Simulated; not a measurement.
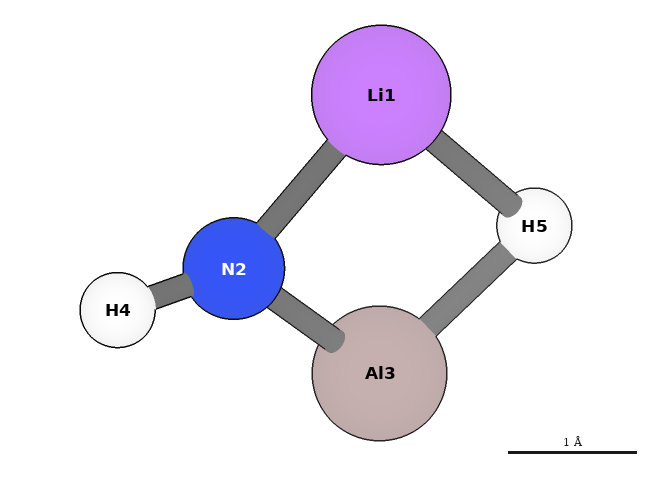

Atoms carry their numbers in the input. The species is neutral and a spin doublet. The geometry was computed by an optimisation with PBE0-D4/def2-TZVP. No frequency run is at hand to confirm it as a minimum.

Which atoms are bonded, and how long are the bonds?

```
  bond  length (Å)
Li1–N2       1.796
Li1–H5       1.962
N2–Al3       1.742
 N2–H4       1.009
Al3–H5       1.681
```

Timing: the PBE0-D4/def2-TZVP run behind this (5 atoms in its input) took 13 s of wall time on 2 threads of Intel Xeon Platinum 8559C. The host was shared with other jobs. The program was a development build.
